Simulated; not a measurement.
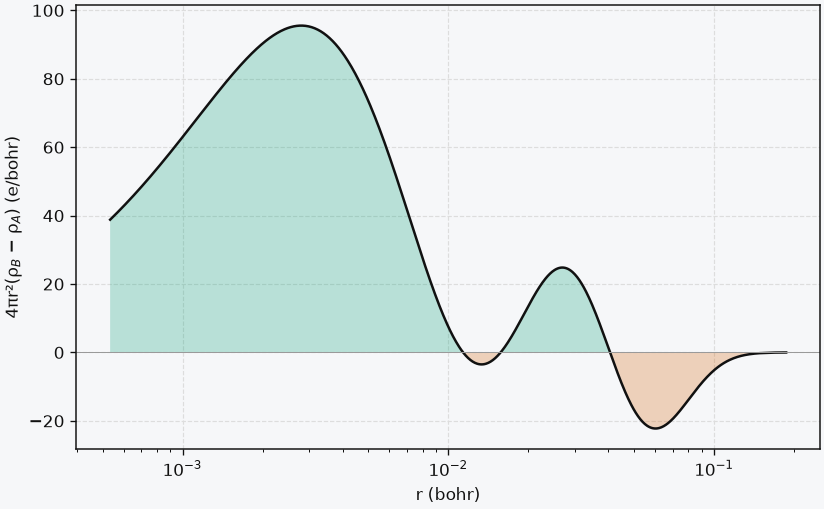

Two nuclei with the same 5 electrons, [He] 2s2 2p1 (2p1/2: 1), were computed: Mc¹¹⁰⁺; Pu⁸⁹⁺. Level of theory: Dirac Kohn-Sham, BLYP, spin-unpolarised, spherical densities, point nucleus. Computed with the in-house radial solver.

The plot shows the radial density of run B less that of run A; on the logarithmic r axis, areas aren't charges.

> Which run is A and which is B? Where does the charge move?

A is Pu⁸⁹⁺; B is Mc¹¹⁰⁺. B holds 0.94 electrons more than A where the difference is positive (most at r = 0.0028 bohr) and 0.94 electrons fewer where it is negative (most at r = 0.060 bohr), with no net change. The larger nuclear charge draws every shell in.

Timing: two timed runs behind this took 0.04 s of wall time each, on one thread (processor not recorded).
